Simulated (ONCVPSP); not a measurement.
**Run report: Ta, pseudopotential generation**

Tantalum (Ta, Z = 73), core [Kr] 4d10 4f14, reference valence 5s2 5p6 5d3 6s2, valence charge 13. Computed at this level: ONCV potential, BLYP, scalar-relativistic, made with ONCVPSP 4.0.1.

## The input
```
# ATOM AND REFERENCE CONFIGURATION
# atsym  z   nc   nv     iexc    psfile
  Ta 73.00   10    4  -106131      upf
#
#   n    l    f
    1    0    2.00
    2    0    2.00
    2    1    6.00
    3    0    2.00
    3    1    6.00
    3    2   10.00
    4    0    2.00
    4    1    6.00
    4    2   10.00
    4    3   14.00
    5    0    2.00
    5    1    6.00
    5    2    3.00
    6    0    2.00
#
# PSEUDOPOTENTIAL AND OPTIMIZATION
# lmax
    3
#
#   l,   rc,      ep,       ncon, nbas, qcut
    0    1.85    0.00    4    7    5.30
    1    1.45    0.00    4    7    4.50
    2    2.80    0.00    4    8    4.80
    3    2.25    0.03    4    7    4.50
#
# LOCAL POTENTIAL
# lloc, lpopt,  rc(5),   dvloc0
    4    1    1.40   -1.00
#
# VANDERBILT-KLEINMAN-BYLANDER PROJECTORs
# l, nproj, debl
    0    3    3.20
    1    2    1.10
    2    2    3.80
    3    2    1.20
#
# MODEL CORE CHARGE
# icmod, fcfact, rcfact
    0    0.00    0.00
#
# LOG DERIVATIVE ANALYSIS
# epsh1, epsh2, depsh
   -4.00    5.00    0.02
#
# OUTPUT GRID
# rlmax, drl
    6.00    0.01
#
# TEST CONFIGURATIONS
# ncnf
    4
# nvcnf
#   n    l    f
    4
    5    0    2.00
    5    1    6.00
    5    2    3.00
    6    0    1.00
#
    4
    5    0    2.00
    5    1    6.00
    5    2    3.00
    6    0    0.00
#
    4
    5    0    2.00
    5    1    6.00
    5    2    2.00
    6    0    0.00
#
    4
    5    0    2.00
    5    1    6.00
    5    2    2.00
    6    0    2.00
#
```

Hardware: 1 CPU thread, shared host.

Command:
```bash
oncvpsp.x < Ta.dat > Ta.out
```

## Log (extracts)
```
ONCVPSP  (Optimized Norm-Conservinng Vanderbilt PSeudopotential)
scalar-relativistic version 4.0.1

#   n    l    f        energy (Ha)
    1    0    2.00    -2.4761334E+03
    2    0    2.00    -4.2542035E+02
    2    1    6.00    -3.7279383E+02
    3    0    2.00    -9.7442818E+01
    3    1    6.00    -8.1794167E+01
    3    2   10.00    -6.3541686E+01
    4    0    2.00    -1.9852701E+01
    4    1    6.00    -1.4720098E+01
    4    2   10.00    -8.1539793E+00
    4    3   14.00    -8.9871742E-01
    5    0    2.00    -2.6761094E+00
    5    1    6.00    -1.4407476E+00
    5    2    3.00    -1.2684450E-01
    6    0    2.00    -1.9534050E-01

Reference configufation results
  iterations    27
  all-electron total energy (Ha)   -1.56054937D+04

Begin loop to  construct optimized pseudo wave functions
and semi-local pseudopoentials for all angular momenta

   Wellstate for l =  0  n =  8
     eigenvalue =   3.0047
     asymptotic potential =   3.5047
     half-point radius =  3.6843

Calculating optimized projector #   1

 for l=   0

    Fraction of norm inside rc  0.964051
    Optimizing pswf for qcut=   5.31 a_B^-1,  ecut=  14.10 Ha
    Residual kinetic energy error=  2.26D-04 Ha

    Energy error per electron        Cutoff
         Ha          eV             Ha
         0.01000     0.27211        5.40
         0.00100     0.02721       11.71
         0.00010     0.00272       22.56
         0.00001     0.00027       38.42

Calculating optimized projector #   2

 for l=   0

    Fraction of norm inside rc  0.073364
    Optimizing pswf for qcut=   5.31 a_B^-1,  ecut=  14.10 Ha
    Residual kinetic energy error=  2.88D-04 Ha

    Energy error per electron        Cutoff
         Ha          eV             Ha
         0.01000     0.27211        4.08
         0.00100     0.02721       11.73
         0.00010     0.00272       22.09
         0.00001     0.00027       45.69

Calculating optimized projector #   3

 for l=   0

    Fraction of norm inside rc  0.112706
    Optimizing pswf for qcut=   5.31 a_B^-1,  ecut=  14.10 Ha
    Residual kinetic energy error=  3.25D-03 Ha

    Energy error per electron        Cutoff
         Ha          eV             Ha
         0.01000     0.27211       11.61
         0.00100     0.02721       17.31
         0.00010     0.00272       42.56
         0.00001     0.00027       55.98

WARNING wellstate: negative energy specified for n= 6 l=  1
WARNING scattering state with energy  0.25000000
WARNING will be used for the first projector

   Wellstate for l =  1  n =  6
     eigenvalue =   0.2500
     asymptotic potential =   0.7500
     half-point radius =  3.8129

Calculating optimized projector #   1

 for l=   1

    Fraction of norm inside rc  0.678849
    Optimizing pswf for qcut=   4.51 a_B^-1,  ecut=  10.15 Ha
    Residual kinetic energy error=  9.78D-03 Ha

    Energy error per electron        Cutoff
         Ha          eV             Ha
         0.01000     0.27211        9.99
         0.00100     0.02721       60.10
         0.00010     0.00272       72.56
         0.00001     0.00027      100.14

Calculating optimized projector #   2

 for l=   1

    Fraction of norm inside rc  0.078146
    Optimizing pswf for qcut=   4.51 a_B^-1,  ecut=  10.15 Ha
    Residual kinetic energy error=  2.73D-03 Ha

    Energy error per electron        Cutoff
         Ha          eV             Ha
         0.01000     0.27211        7.12
         0.00100     0.02721       17.80
         0.00010     0.00272       54.13
         0.00001     0.00027       87.89

   Wellstate for l =  2  n =  9
     eigenvalue =   3.6732
     asymptotic potential =   4.1732
     half-point radius =  5.1106

Calculating optimized projector #   1

 for l=   2

    Fraction of norm inside rc  0.754336
    Optimizing pswf for qcut=   4.80 a_B^-1,  ecut=  11.52 Ha
    Residual kinetic energy error=  2.30D-05 Ha

    Energy error per electron        Cutoff
         Ha          eV             Ha
         0.01000     0.27211        7.17
         0.00100     0.02721        9.04
         0.00010     0.00272       10.79
         0.00001     0.00027       16.99

Calculating optimized projector #   2

 for l=   2

    Fraction of norm inside rc  0.142581
    Optimizing pswf for qcut=   4.80 a_B^-1,  ecut=  11.52 Ha
    Residual kinetic energy error=  2.41D-03 Ha

    Energy error per electron        Cutoff
         Ha          eV             Ha
         0.01000     0.27211        9.98
         0.00100     0.02721       15.25
         0.00010     0.00272       36.48
         0.00001     0.00027       42.64

   Wellstate for l =  3  n =  5
     eigenvalue =   0.0300
     asymptotic potential =   0.5300
     half-point radius = 71.8693

   Wellstate for l =  3  n =  6
     eigenvalue =   1.2300
     asymptotic potential =   1.7300
     half-point radius =  5.0768

Calculating optimized projector #   1

 for l=   3

    Fraction of norm inside rc  0.000002
    Optimizing pswf for qcut=   4.51 a_B^-1,  ecut=  10.16 Ha
    Residual kinetic energy error=  1.73D-05 Ha

    Energy error per electron        Cutoff
         Ha          eV             Ha
         0.01000     0.27211        0.00
         0.00100     0.02721        0.05
         0.00010     0.00272        0.21
         0.00001     0.00027       62.87

Calculating optimized projector #   2

 for l=   3

    Fraction of norm inside rc  0.220198
    Optimizing pswf for qcut=   4.51 a_B^-1,  ecut=  10.16 Ha
    Residual kinetic energy error=  1.17D-01 Ha

    Energy error per electron        Cutoff
         Ha          eV             Ha
         0.01000     0.27211       31.77
         0.00100     0.02721       50.97
         0.00010     0.00272       61.66
         0.00001     0.00027       87.83

Construct Vanderbilt / Kleinmman-Bylander projectors

B matrix Hermiticity error, ll=   0
   1   2    3.0519E-04
   1   3    7.8591E-04
   2   3   -1.7046E-04

  Orthonormal projector coefficients  1.3284E+01  4.3091E+00  1.1261E+00

B matrix Hermiticity error, ll=   1
   1   2    2.2981E-04

  Orthonormal projector coefficients  1.1856E+01  3.2660E+00

B matrix Hermiticity error, ll=   2
   1   2   -1.7893E-04

  Orthonormal projector coefficients  3.0686E+00 -7.9168E-01

B matrix Hermiticity error, ll=   3
   1   2    1.7620E-07

  Orthonormal projector coefficients -2.8661E+01  1.2460E+00

Pseudoatom total energy  -57.905547

Diagnostic tests using Vanderbilt-Kleinman-Bylander pseudopotentials
  1 or more projectors used as specified by nproj input data

   l    rcore       rmatch      e in        delta e   norm test  slope test

   0   1.8536376   1.9099181  -2.6761094   0.0000029   1.0002066   1.0001940
   0   1.8536376   1.9099181  -0.1953405   0.0000028   1.0000357   1.0000289
   0   1.8536376   1.9099181   3.0046595   0.0000353   1.0003416   1.0003416

   1   1.4504662   1.4945055  -1.4407476  -0.0000121   1.0001469   1.0001722
   1   1.4504662   1.4945055   0.2500000   0.0000062   1.0003844   1.0003844

   2   2.8008219   2.8858610  -0.1268445  -0.0000005   1.0000092   1.0000116
   2   2.8008219   2.8858610   3.6731555   0.0000256   1.0000233   1.0000233

   3   2.2581781   2.3267413   0.0300000   0.0000067   1.0001070   1.0001070
   3   2.2581781   2.3267413   1.2300000   0.0000147   1.0001080   1.0001080

 Testing for bound ghosts
   n   l    E NL Schr. Eq   E Basis Diag.   E Cutoff

   1   0       -2.676107       -2.676106     77.08
   2   0       -0.195338       -0.160448     77.08

   2   1       -1.440760       -1.440500    105.69

   3   2       -0.126845       -0.126401     43.95

       3                       -7.072568     57.14  WARNING - GHOST(-)

 Testing for highly-localized positive-energy ghosts
       l    <radius>/rc     E Basis Diag.   E Cutoff

       0        0.952780       13.259834     77.08  WARNING - GHOST(+)

       3        0.395408       16.145334     57.14  WARNING - GHOST(+)

Test configuration 0

   n   l     f        eae           eps        diff
   1   0  2.0000-2476.13337839
   2   0  2.0000 -425.42035031
   2   1  6.0000 -372.79382766
   3   0  2.0000  -97.44281820
   3   1  6.0000  -81.79416702
   3   2 10.0000  -63.54168597
   4   0  2.0000  -19.85270112
   4   1  6.0000  -14.72009783
   4   2 10.0000   -8.15397929
   4   3 14.0000   -0.89871742
   5   0  2.0000   -2.67610937   -2.67610651    2.87D-06
   5   1  6.0000   -1.44074764   -1.44075970   -1.21D-05
   5   2  3.0000   -0.12684450   -0.12684502   -5.22D-07
   6   0  2.0000   -0.19534050   -0.19533773    2.78D-06

    Total energies and differences
      AE_ref= -1.56054937D+04  AE_tst= -1.56054937D+04  dif=  0.00D+00
      PS_ref= -5.79055465D+01  PS_tst= -5.79055465D+01  dif=  1.42D-14
      PSP excitation error= -1.42D-14

Test configuration 1

   n   l     f        eae           eps        diff
   1   0  2.0000-2476.40199710
   2   0  2.0000 -425.68721167
   2   1  6.0000 -373.06075274
   3   0  2.0000  -97.70970992
   3   1  6.0000  -82.06106263
   3   2 10.0000  -63.80848422
   4   0  2.0000  -20.11967175
   4   1  6.0000  -14.98704578
   4   2 10.0000   -8.42082854
   4   3 14.0000   -1.16543555
   5   0  2.0000   -2.94266044   -2.94503051   -2.37D-03
   5   1  6.0000   -1.70759260   -1.70908210   -1.49D-03
   5   2  3.0000   -0.38216070   -0.38247852   -3.18D-04
   6   0  1.0000   -0.42676614   -0.42666073    1.05D-04

    Total energies and differences
      AE_ref= -1.56054937D+04  AE_tst= -1.56051853D+04  dif=  3.08D-01
      PS_ref= -5.79055465D+01  PS_tst= -5.75970353D+01  dif=  3.09D-01
      PSP excitation error= -5.27D-05

Test configuration 2

   n   l     f        eae           eps        diff
   1   0  2.0000-2476.71467238
   2   0  2.0000 -425.99751745
   2   1  6.0000 -373.37116009
   3   0  2.0000  -98.01963013
   3   1  6.0000  -82.37099163
   3   2 10.0000  -64.11834291
   4   0  2.0000  -20.42969081
   4   1  6.0000  -15.29706040
   4   2 10.0000   -8.73074017
   4   3 14.0000   -1.47501451
   5   0  2.0000   -3.25141589   -3.25752676   -6.11D-03
   5   1  6.0000   -2.01541135   -2.01932304   -3.91D-03
   5   2  3.0000   -0.67253932   -0.67331204   -7.73D-04

    Total energies and differences
      AE_ref= -1.56054937D+04  AE_tst= -1.56046321D+04  dif=  8.62D-01
      PS_ref= -5.79055465D+01  PS_tst= -5.70438174D+01  dif=  8.62D-01
      PSP excitation error= -1.23D-04

Test configuration 3

   n   l     f        eae           eps        diff
   1   0  2.0000-2477.17844103
   2   0  2.0000 -426.46294144
   2   1  6.0000 -373.83664090
   3   0  2.0000  -98.48181075
   3   1  6.0000  -82.83319539
   3   2 10.0000  -64.58109761
   4   0  2.0000  -20.89177802
   4   1  6.0000  -15.75936938
   4   2 10.0000   -9.19336437
   4   3 14.0000   -1.93655731
   5   0  2.0000   -3.70848850   -3.71492412   -6.44D-03
   5   1  6.0000   -2.46224693   -2.46607963   -3.83D-03
   5   2  2.0000   -1.06999617   -1.06820820    1.79D-03

    Total energies and differences
      AE_ref= -1.56054937D+04  AE_tst= -1.56037651D+04  dif=  1.73D+00
      PS_ref= -5.79055465D+01  PS_tst= -5.61769311D+01  dif=  1.73D+00
      PSP excitation error= -3.85D-05

Test configuration 4

   n   l     f        eae           eps        diff
   1   0  2.0000-2476.49217972
   2   0  2.0000 -425.78145560
   2   1  6.0000 -373.15489848
   3   0  2.0000  -97.80235160
   3   1  6.0000  -82.15370831
   3   2 10.0000  -63.90157426
   4   0  2.0000  -20.21232198
   4   1  6.0000  -15.07987881
   4   2 10.0000   -8.51403945
   4   3 14.0000   -1.25841142
   5   0  2.0000   -3.03414843   -3.03266962    1.48D-03
   5   1  6.0000   -1.79274820   -1.79176701    9.81D-04
   5   2  2.0000   -0.44015497   -0.43872673    1.43D-03
   6   0  2.0000   -0.45730259   -0.45742727   -1.25D-04

    Total energies and differences
      AE_ref= -1.56054937D+04  AE_tst= -1.56052164D+04  dif=  2.77D-01
      PS_ref= -5.79055465D+01  PS_tst= -5.76287804D+01  dif=  2.77D-01
      PSP excitation error=  5.56D-04
```

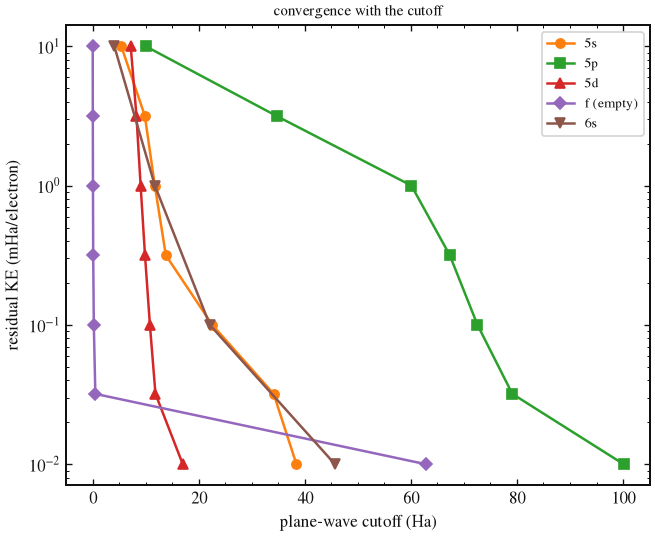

Residual kinetic energy of the pseudo-waves (the first of each channel, and further valence shells) beyond the plane-wave cutoff, as the generator prints it.

- Hardest wave at 1 mHa per electron: 5p, with rc = 1.45 bohr and qcut = 4.5 1/bohr. The optimisation minimises, but can't always remove, the kinetic energy above qcut²/2 = 10.1 Ha, and a larger rc would as a rule soften the wave at some cost in transferability.
- Cutoffs for the occupied states: 60 Ha for 1 mHa and 73 Ha for 0.1 mHa per electron. The first is set by 5p.
- Cutoffs for 1 mHa per electron: 5p: 60 Ha; 6s: 12 Ha; 5s: 12 Ha; 5d: 9.0 Ha; f (empty): 0.1 Ha. The potential isn't sound: its ghost test gives GHOST(-) flagged for f at -192.5 eV; no localised positive-energy state flagged (flags above 300 eV left out).

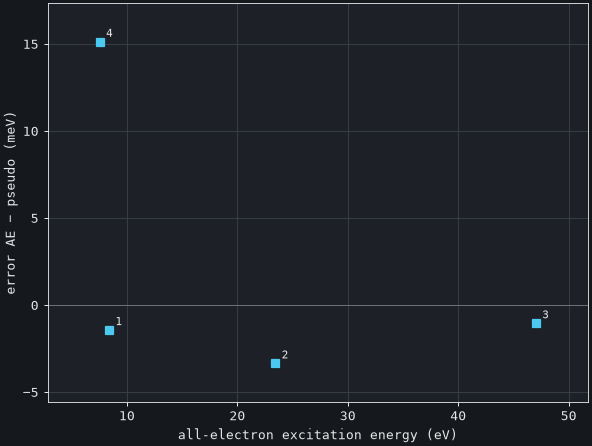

Errors, all-electron minus pseudo, of the energies of valence configurations relative to the unpolarised reference 5s2 5p6 5d3 6s2. Points: 1 = 5s2 5p6 5d3 6s1; 2 = 5s2 5p6 5d3 6s0; 3 = 5s2 5p6 5d2 6s0; 4 = 5s2 5p6 5d2 6s2.

- Worst configuration: 5s2 5p6 5d2 6s2 (charge +1): the error is +15 meV on an all-electron energy of +7.55 eV relative to the reference, or 0.2 %.
- Errors in meV: 5s2 5p6 5d3 6s1: -1.4; 5s2 5p6 5d3 6s0: -3.3; 5s2 5p6 5d2 6s0: -1.0; 5s2 5p6 5d2 6s2: +15.
- Configurations within 10 meV and within 50 meV: 3 and 4 of 4.

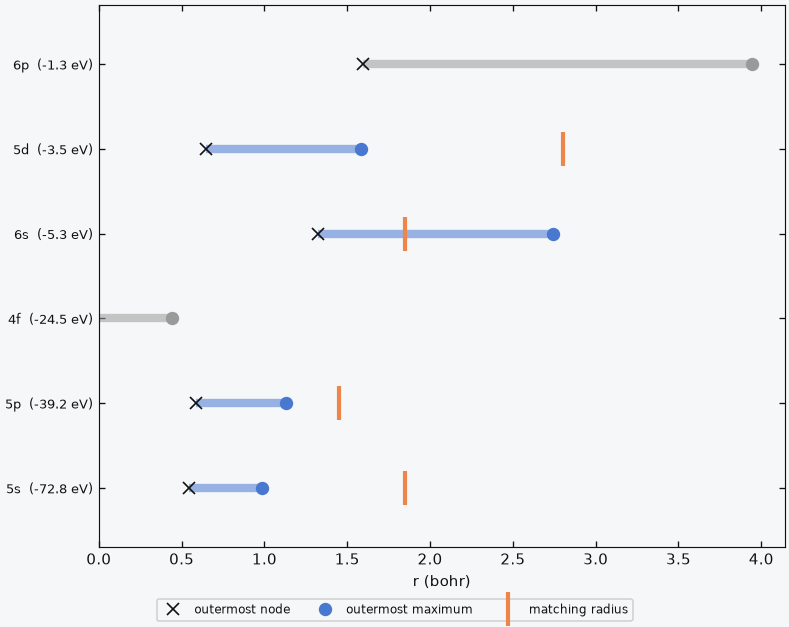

Outer shells of the all-electron reference atom: each bar runs from the outermost node (or the nucleus) to the outermost maximum of u(r); the tick is the radius chosen for the pseudo-wave. Shells without a tick have no pseudo-wave of their own. Levels, nodes and maxima are from ld1.x, scalar-relativistic.

- Radii against the shells: 5s: 1.85 bohr, outside the maximum; 5p: 1.45 bohr, outside the maximum; 6s: 1.85 bohr, between node and maximum; 5d: 2.80 bohr, outside the maximum.

## Summary

- outcome: generated, with a ghost state
- cutoffs needed: 60 Ha and 73 Ha (the cutoffs at which the residual kinetic energy of the hardest occupied pseudo-wave falls to 1 and 0.1 mHa per electron)
- ghost test: GHOST(-) flagged for f at -192.5 eV; no localised positive-energy state flagged (flags above 300 eV left out)
- largest excitation error: +15 meV (all-electron minus pseudo) for 5s2 5p6 5d2 6s2, out of 4 test configurations
- range over which the phases arctan(r R′/R) at the test radius agree within 0.05 rad (a looser test near the poles than one of phase shifts): s: over the whole range computed; p: over the whole range computed; d: up to about 0.8 Ha; f: between about -0.8 and 2.8 Ha
- wall time: 9.2 s

## Remarks

The potential has a bound ghost state, so it can't be used as it stands. Warnings of the program, in the generation or the tests: wellstate: negative energy specified for n= 6 l= 1.
